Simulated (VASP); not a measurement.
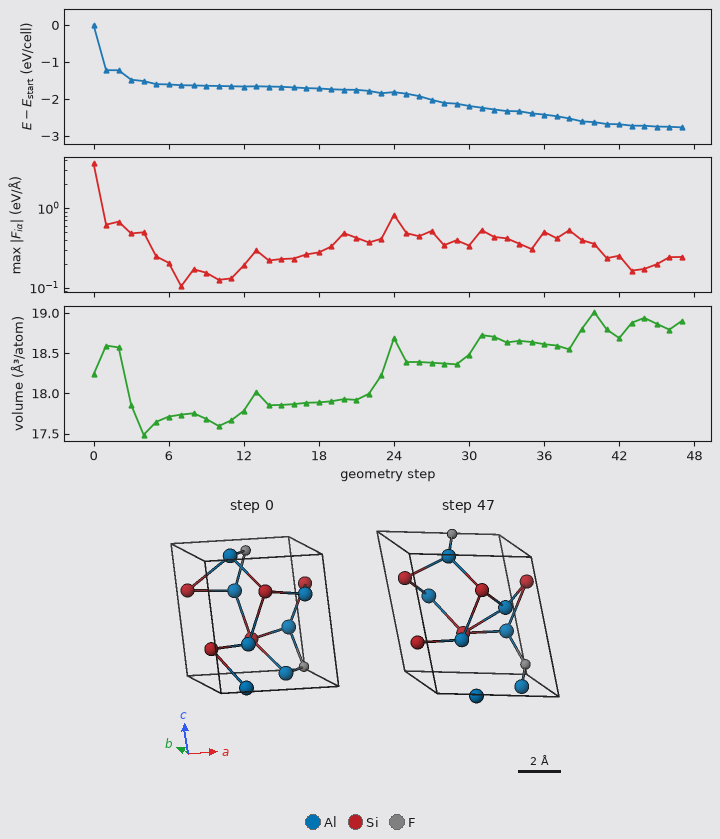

First and last geometry of a relaxation of solid Al3Si2F (a generated structure, set up in P1), with the history of the run. The picture is a ball-and-stick view of the cell of the calculation, reduced to other axes, seen slightly off an axis. Lengths and directions refer to the drawn axes.

The run lets cell and atoms move.

These are results of Kohn-Sham DFT of a periodic cell, PBE, VASP PAW PBE potentials, recommended (VASP 6.6.1), not measurements.

The input:
```
SYSTEM = Al3Si2F
ALGO     = Fast           ! electronic algorithm
EDIFF    = 1E-5           ! SCF threshold, eV
EDIFFG   = -0.03          ! ionic threshold
ENCUT    = 520            ! plane-wave cutoff, eV
GGA      = PE             ! functional
IBRION   = 2              ! ionic algorithm
ISIF     = 3              ! what is computed and relaxed
ISMEAR   = 0              ! smearing method
ISYM     = 0            
KPAR     = 8            
LASPH    = .TRUE.         ! aspherical terms in the spheres
LCHARG   = .FALSE.        ! write CHGCAR
LREAL    = Auto         
LWAVE    = .FALSE.        ! write WAVECAR
NELM     = 80             ! most SCF steps
NSW      = 110            ! ionic steps
PREC     = Normal         ! precision mode
SIGMA    = 0.15           ! smearing width, eV
```

Launched with:
```bash
cat potpaw_PBE.64/Al/POTCAR potpaw_PBE.64/Si/POTCAR potpaw_PBE.64/F/POTCAR > POTCAR
mpirun -np 8 vasp_std > vasp.out
```

Question: Did the run converge, and what did it change?

Answer: The run was cut off at its time limit before the relaxation converged, so the last structure is only a point on the way. An Al atom moves most relative to the cell: 1.00 Å along [−3 3 −2]. By element the largest moves are Al 1.00 Å, F 0.61 Å, Si 0.46 Å. The drawn cell changes as follows: a 6.002 → 6.238 Å (+3.9 %), b 6.122 → 5.942 Å (−2.9 %), c 6.677 → 7.097 Å (+6.3 %), α 63.6° → 61.3°, β 87.4° → 96.0°, γ 84.9° → 85.1°; the volume changes by +3.7 %. Near-neighbour distances that change, for instance: Al–Si 2.510 → 3.819 Å, Al–F 2.148 → 3.432 Å, Al–Si 2.595 → 3.833 Å, Al–Si 3.869 → 2.657 Å. New near contacts form, among them: Al–Si (3.82 → 2.67 Å), Al–Si (3.87 → 2.66 Å). Near contacts open, among them: Al–F (2.15 → 3.43 Å), Al–Si (2.51 → 3.82 Å), Al–Si (2.60 → 3.83 Å). Among the angles between lasting bonds that change: Al–Si–Al 70.3° → 109.4°, Al–F–Al 88.2° → 124.4°, Si–Al–Si 177.5° → 143.8°. The space group stays P1 (No. 1). The energy falls by 2.764 eV per cell of the calculation in 47 geometry steps. The largest force component goes from 3.6 to 0.24 eV/Å. The pressure goes from 1.25 to 0.06 GPa.

Timing: the PBE cell relaxation behind this (12 atoms in its input) was stopped at its time limit after 64 min of wall time on 8 MPI ranks of Intel Xeon Platinum 8488C (Sapphire Rapids). The host was shared with other jobs, which can slow a run.
